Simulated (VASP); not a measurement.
# Zr(0001), layer by layer

A slab of 8 layers with Zr(0001) faces, relaxed. Calculated in VASP with the PBEsol functional (a plane-wave cutoff of 320 eV and 12 × 12 × 1 k-points). The map gives each layer's density of states an atom. Energies come in steps of 0.2 eV.

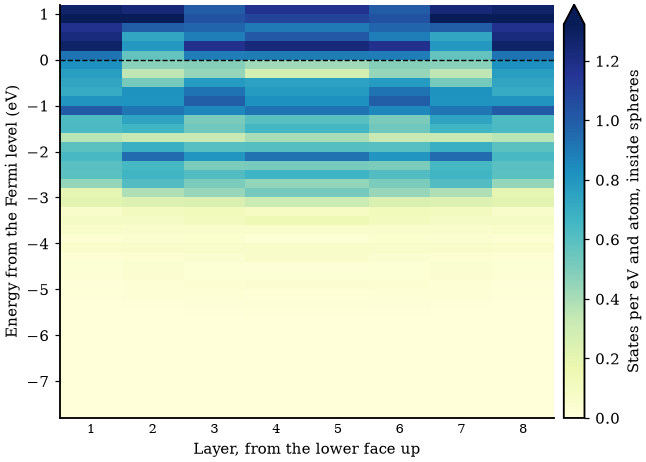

On average between −4 and −2 eV the outermost layers have 0.30 states per eV and atom, the middle layer 0.37.

Cost of the run (VASP, SCF, PBEsol, Zr, 8 atoms, k-mesh 12×12×1, cutoff 320 eV): 2.9 min of wall time on 4 MPI ranks of AMD EPYC 7R43 (Zen 3), shared host.
